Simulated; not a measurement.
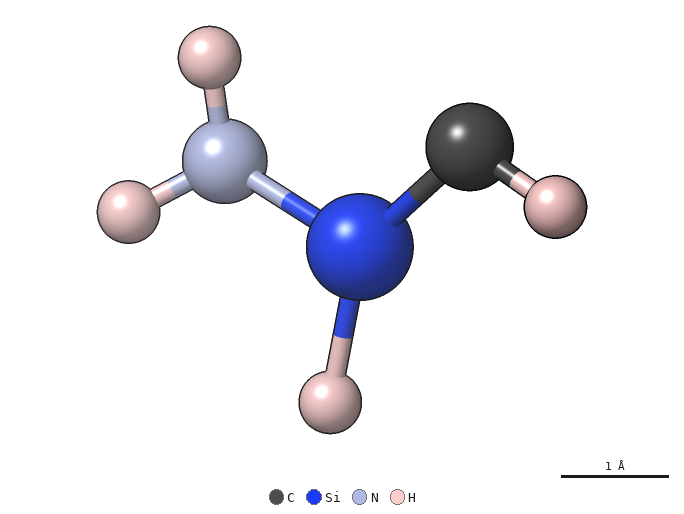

Starting geometry of the run.

Input file:

```yaml
crystal:
  periodic: [false, false, false]
  atoms:
    - {symbol: C, position_ang: [-1.194673, -0.908949, -1.028210]}
    - {symbol: Si, position_ang: [-0.311874, 0.334884, -0.247860]}
    - {symbol: N, position_ang: [1.225550, -0.060697, 0.608655]}
    - {symbol: H, position_ang: [-2.093439, -0.573210, -1.598162]}
    - {symbol: H, position_ang: [-0.319641, 1.864089, 0.014781]}
    - {symbol: H, position_ang: [1.360858, 0.415769, 1.505506]}
    - {symbol: H, position_ang: [1.333220, -1.071886, 0.745290]}
basis:
  gaussian: {orbitals: def2-TZVPD}
total_charge: -1
hamiltonian: {xc: pbe0, dispersion: d4}
relax: {f_tol: 0.005, max_steps: 200}
```

It was started with:

```sh
dft run in.yaml --threads 2 --pin off --events-out ev --progress --plain --max-ram 4352MiB
```

What the program printed (its end):

```
853 factors; their error is unknown
mean field -10462.74983511 eV, -384.4989645339 hartree, gradient 1.2e-5 eV, S^2 0.000000; 1 other end points of the search recorded, 0 dependent functions left out
the calculation of the forces begins
reference -10462.74986882 eV, -384.4989657726 hartree; 16, 16 occupied and 137, 137 virtual orbitals, 853 factors
Total energy: -10462.87352574 eV, -384.5035100807 hartree
Atom 0 at    -1.187458    -0.871216    -1.004115 Å, force     0.002585     0.000132     0.000151 eV/Å
Atom 1 at    -0.289637     0.335490    -0.237787 Å, force    -0.001098     0.000801    -0.000022 eV/Å
Atom 2 at     1.208008    -0.059811     0.607333 Å, force    -0.001055    -0.001592     0.001945 eV/Å
Atom 3 at    -2.071704    -0.588849    -1.586665 Å, force     0.000254     0.000338     0.000998 eV/Å
Atom 4 at    -0.321989     1.843224     0.001951 Å, force    -0.000055    -0.000950    -0.000445 eV/Å
Atom 5 at     1.343525     0.401023     1.496752 Å, force     0.000757    -0.000252    -0.001522 eV/Å
Atom 6 at     1.319256    -1.059861     0.722530 Å, force    -0.001388     0.001524    -0.001104 eV/Å
Dipole moment:     0.624192     0.487231     0.717266 e Å
```

The PBE0-D4/def2-TZVPD run behind this (7 atoms in its input) took 21 s on 2 threads of Arm Neoverse V2. The host was shared, so the time is rough. The program was a development build.
